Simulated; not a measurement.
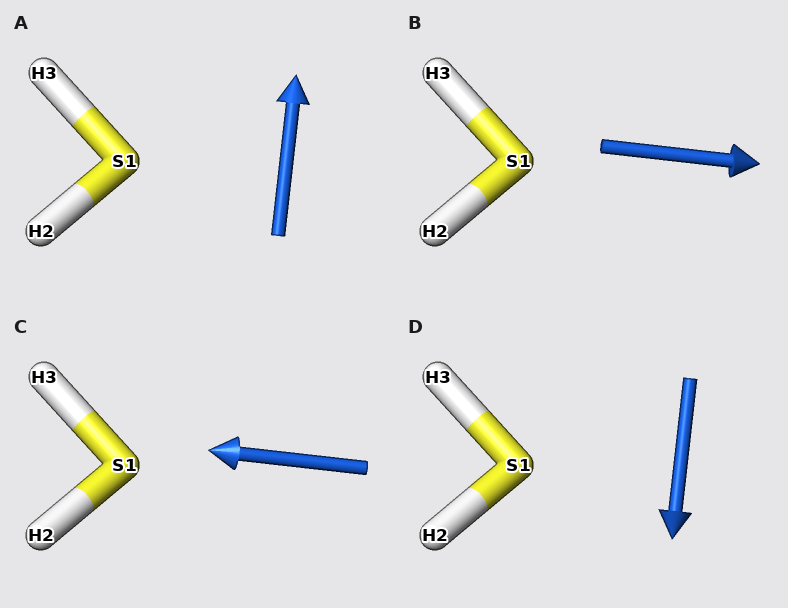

The same molecule four times, each with an arrow. Computed geometry: PBE0-D4/def2-TZVP optimisation. Level of theory: RKS PBE0-D4/def2-TZVP.

Which arrow points along the dipole moment, from the negative to the positive end?

C. The dipole moment is 1.16 D; it points from the side of S1 to the side of H2, H3 (the outermost atoms at the two ends).

Run time: the PBE0-D4/def2-TZVP vibrational analysis behind this (3 atoms in its input) took 0.65 s (wall time) on 4 threads of Arm Neoverse V2. The host was shared, so the time is rough. The program was a development build.
